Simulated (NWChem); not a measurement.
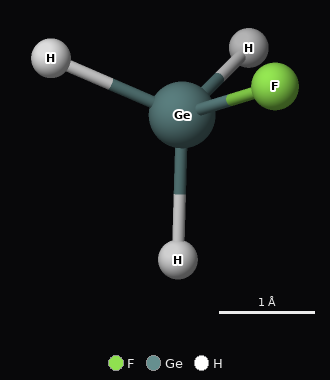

*The structure (ball-and-stick view, seen at a tilt). Sticks mark near contacts.*

Bond lengths as drawn: F–Ge 1.74 Å and Ge–H 1.53 Å.

**GeH3F (charge +1): single-point calculation (part 1 of 2)**

System: GeH3F, charge +1, multiplicity 2.
Method: M06-L/aug-cc-pVDZ, UKS (NWChem 7.3.0).

The geometry is that of the parent species in another charge or spin state. The geometry comes from this level: PBE0-D4/def2-TZVP.

**Input file**
```
start fgeh3
title "FGeH3 M06-L"
memory stack 880 mb heap 220 mb global 1100 mb
charge 1

geometry units angstrom noautosym nocenter noautoz
 load fgeh3.xyz
end

basis spherical bse
 * library aug-cc-pVDZ
end

dft
 xc m06-l
 mult 2
 grid xfine
 convergence energy 1e-08
 iterations 100
 mulliken
 noprint "final vectors analysis"
end

task dft energy
```

**File fgeh3.xyz**
```
5
FGeH3 M06-L
F     -1.046500     0.474300     1.162200
Ge     0.068200    -0.041600    -0.072800
H      1.331000    -0.512000     0.658600
H     -0.627800    -1.178000    -0.831200
H      0.325100     1.183600    -0.958100
```

Launched with:
```bash
nwchem fgeh3.nw > fgeh3.out
```

**Log**
```
Northwest Computational Chemistry Package (NWChem) 7.3.0
             --------------------------------------------------------

           Job information
           ---------------

    nwchem branch   = 7.3.0
    use scalapack   = T
    input           = fgeh3.nw
    prefix          = fgeh3.
    data base       = ./fgeh3.db
    status          = startup
    nproc           =        1

           Memory information
           ------------------

    heap     =     28835840 doubles =      220.0 Mbytes
    stack    =    115343357 doubles =      880.0 Mbytes
    global   =    144179200 doubles =     1100.0 Mbytes (distinct from heap & stack)
    total    =    288358397 doubles =     2200.0 Mbytes
    verify   = yes
    hardfail = no

           Directory information
           ---------------------

  0 permanent = .
  0 scratch   = .

                                NWChem Input Module
                                -------------------

                                    FGeH3 M06-L
                                    -----------

 Scaling coordinates for geometry "geometry" by  1.889725989
 (inverse scale =  0.529177249)

                             Geometry "geometry" -> ""
                             -------------------------

 Output coordinates in angstroms (scale by  1.889725989 to convert to a.u.)

  No.       Tag          Charge          X              Y              Z
 ---- ---------------- ---------- -------------- -------------- --------------
    1 F                    9.0000    -1.04650000     0.47430000     1.16220000
    2 Ge                  32.0000     0.06820000    -0.04160000    -0.07280000
    3 H                    1.0000     1.33100000    -0.51200000     0.65860000
    4 H                    1.0000    -0.62780000    -1.17800000    -0.83120000
    5 H                    1.0000     0.32510000     1.18360000    -0.95810000

      Atomic Mass
      -----------

      F                 18.998400
      Ge                73.921900
      H                  1.007825

 Effective nuclear repulsion energy (a.u.)     126.6990391133

            Nuclear Dipole moment (a.u.)
            ----------------------------
        X                 Y               Z
 ---------------- ---------------- ----------------
   -11.7310409919     4.5941128508    13.2271370571

            XYZ format geometry
            -------------------
     5
 geometry
 F                    -1.04650000     0.47430000     1.16220000
 Ge                    0.06820000    -0.04160000    -0.07280000
 H                     1.33100000    -0.51200000     0.65860000
 H                    -0.62780000    -1.17800000    -0.83120000
 H                     0.32510000     1.18360000    -0.95810000

 ==============================================================================
                                internuclear distances
 ------------------------------------------------------------------------------
       center one      |      center two      | atomic units |  angstroms
 ------------------------------------------------------------------------------
    2 Ge               |   1 F                |     3.29156  |     1.74182
    3 H                |   2 Ge               |     2.89744  |     1.53326
    4 H                |   2 Ge               |     2.89751  |     1.53329
    5 H                |   2 Ge               |     2.89743  |     1.53325
 ------------------------------------------------------------------------------
                         number of included internuclear distances:          4
 ==============================================================================

 ==============================================================================
                                 internuclear angles
 ------------------------------------------------------------------------------
        center 1       |       center 2       |       center 3       |  degrees
 ------------------------------------------------------------------------------
    1 F                |   2 Ge               |   3 H                |   106.24
    1 F                |   2 Ge               |   4 H                |   106.24
    1 F                |   2 Ge               |   5 H                |   106.26
    3 H                |   2 Ge               |   4 H                |   112.48
    3 H                |   2 Ge               |   5 H                |   112.49
    4 H                |   2 Ge               |   5 H                |   112.50
 ------------------------------------------------------------------------------
                            number of included internuclear angles:          6
 ==============================================================================

 Summary of "ao basis" -> "" (spherical)
 ------------------------------------------------------------------------------
       Tag                 Description            Shells   Functions and Types
 ---------------- ------------------------------  ------  ---------------------
 *                        aug-cc-pVDZ                 on all atoms

                                 NWChem DFT Module
                                 -----------------

                                    FGeH3 M06-L

                      Basis "ao basis" -> "ao basis" (spherical)
                      -----
  [basis functions not shown]

 Summary of "ao basis" -> "ao basis" (spherical)
 ------------------------------------------------------------------------------
       Tag                 Description            Shells   Functions and Types
 ---------------- ------------------------------  ------  ---------------------
 F                        aug-cc-pVDZ                9       23   4s3p2d
 Ge                       aug-cc-pVDZ               14       36   6s5p3d
 H                        aug-cc-pVDZ                5        9   3s2p

 Summary of "ao basis" -> "ao basis" (spherical)
 ------------------------------------------------------------------------------
       Tag                 Description            Shells   Functions and Types
 ---------------- ------------------------------  ------  ---------------------
 F                        aug-cc-pVDZ                9       23   4s3p2d
 Ge                       aug-cc-pVDZ               14       36   6s5p3d
 H                        aug-cc-pVDZ                5        9   3s2p

  Caching 1-el integrals
  itol2e modified to match energy
  convergence criterion.
  tol_rho modified to match energy
  convergence criterion.

            General Information
            -------------------
          SCF calculation type: DFT
          Wavefunction type:  spin polarized.
          No. of atoms     :     5
          No. of electrons :    43
           Alpha electrons :    22
            Beta electrons :    21
          Charge           :     1
          Spin multiplicity:     2
          Use of symmetry is: off; symmetry adaption is: off
          Maximum number of iterations: 100
          AO basis - number of functions:    86
                     number of shells:    38
          Convergence on energy requested:  1.00D-08
          Convergence on density requested:  1.00D-05
          Convergence on gradient requested:  5.00D-04

              XC Information
              --------------
                        M06-L Method XC Functional
                         M06-L Exchange Functional  1.000
                       M06-L Correlation Potential  1.000

             Grid Information
             ----------------
          Grid used for XC integration:  xfine
          Radial quadrature: Mura-Knowles
          Angular quadrature: Lebedev.
          Tag              B.-S. Rad. Rad. Pts. Rad. Cut. Ang. Pts.
          ---              ---------- --------- --------- ---------
          F                   0.50      100          12.0      1454
          Ge                  1.25      160          13.0      1454
          H                   0.35      100          14.0      1202
          Grid pruning is: on
          Number of quadrature shells:   560
          Spatial weights used:  Erf1

          Convergence Information
          -----------------------
          Convergence aids based upon iterative change in
          total energy or number of iterations.
          Levelshifting, if invoked, occurs when the
          HOMO/LUMO gap drops below (HL_TOL):  1.00D-02
          DIIS, if invoked, will attempt to extrapolate
          using up to (NFOCK): 10 stored Fock matrices.

                    Damping( 0%)  Levelshifting(0.5)       DIIS
                  --------------- ------------------- ---------------
          dE  on:    start            ASAP                start
          dE off:    2 iters        100 iters           100 iters

      Screening Tolerance Information
      -------------------------------
          Density screening/tol_rho:  1.00D-11
          AO Gaussian exp screening on grid/accAOfunc:  18
          CD Gaussian exp screening on grid/accCDfunc:  20
          XC Gaussian exp screening on grid/accXCfunc:  20
          Schwarz screening/accCoul:  1.00D-09

      Superposition of Atomic Density Guess
      -------------------------------------

 Sum of atomic energies:       -2176.16490369

 Renormalizing density from      44.00 to     43

      Non-variational initial energy
      ------------------------------

 Total energy =   -2145.929351
 1-e energy   =   -3212.060860
 2-e energy   =     939.432469
 HOMO         =      -0.756828
 LUMO         =      -0.344344

   Time after variat. SCF:      2.6

     ---------------------------------------------
      Total Density - Mulliken Population Analysis
     ---------------------------------------------

    Atom       Charge   Shell Charges
 -----------   ------   -------------------------------------------------------
    1 F    9     9.74   2.00  0.96  0.99  0.05  3.68  1.99  0.04  0.00  0.01
    2 Ge  32    31.96   2.00  2.00  1.99  1.20  0.46  0.07  6.00  5.94  1.46  0.69  0.02 10.08  0.03  0.03
    3 H    1     0.36   0.41 -0.03 -0.02  0.01 -0.01
    4 H    1     0.40   0.44 -0.02 -0.02  0.01 -0.01
    5 H    1     0.55   0.60 -0.02 -0.03  0.01 -0.01

     --------------------------------------------
      Spin Density - Mulliken Population Analysis
     --------------------------------------------

    Atom       Charge   Shell Charges
 -----------   ------   -------------------------------------------------------
    1 F    9     0.03   0.00  0.00 -0.00 -0.00  0.03  0.01 -0.01  0.00 -0.00
    2 Ge  32     0.62   0.00  0.00  0.00  0.00  0.00 -0.00 -0.00  0.00  0.36  0.22  0.00  0.00  0.03  0.01
    3 H    1     0.19   0.19  0.01 -0.01  0.00  0.00
    4 H    1     0.16   0.15  0.00 -0.00  0.00  0.00
    5 H    1     0.00   0.00  0.00 -0.00  0.00  0.00
   Time prior to 1st pass:      2.6

 Grid_pts file          = ./fgeh3.gridpts.0
 Record size in doubles =  12289        No. of grid_pts per rec  =   3070
 Max. records in memory =    293        Max. recs in file   = *********

           Memory utilization after 1st SCF pass:
           Heap Space remaining (MW):        0.00                 295
          Stack Space remaining (MW):      115.34           115342468
```

The NWChem run behind this (5 atoms in its input) took 5.8 min of wall time on one thread of Intel Xeon 6975P-C (Granite Rapids). The host was shared with other jobs.
